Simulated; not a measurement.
```sh
dft run in.yaml --threads 2 --pin off --events-out ev --progress --plain --max-ram 4352MiB
```

```yaml
crystal:
  periodic: [false, false, false]
  atoms:
    - {symbol: C, position_ang: [-0.490029, 0.394989, -0.710624]}
    - {symbol: Si, position_ang: [0.434879, -0.393192, 0.631650]}
    - {symbol: O, position_ang: [0.553402, -1.896960, 0.837017]}
    - {symbol: H, position_ang: [-1.020274, -0.189224, -1.455559]}
    - {symbol: H, position_ang: [-0.550171, 1.473863, -0.822242]}
    - {symbol: H, position_ang: [1.072192, 0.610524, 1.519758]}
basis:
  gaussian: {orbitals: def2-TZVPP}
magnetization: {spin_polarized: true, initial_magnetization: 1}
hamiltonian: {xc: r2scan, dispersion: d4}
```

Work out the structure from the coordinates.

It has 6 atoms: 1 carbon, 3 hydrogen, 1 oxygen and 1 silicon (CH₃OSi). This geometry has Cs symmetry. It is an open-shell species. All atoms lie on one plane. Coordination: 1 C trigonal planar; 1 Si trigonal planar.

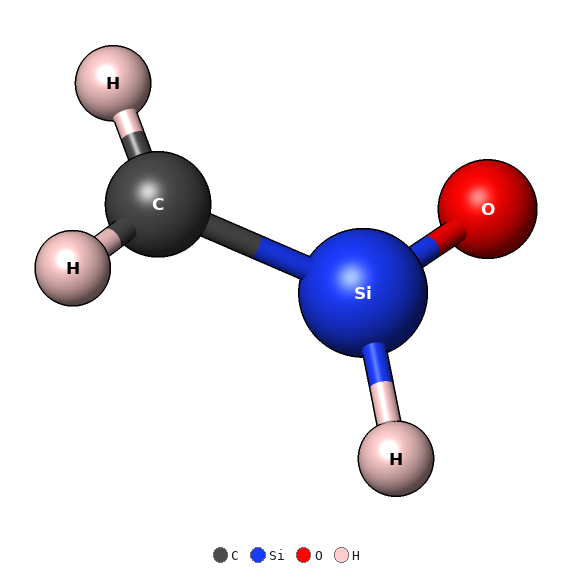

The r2SCAN-D4/def2-TZVPP run behind this (6 atoms in its input) took 6.5 s of wall time on 2 threads of Arm Neoverse V1. The host was shared with other jobs. The program was a development build.
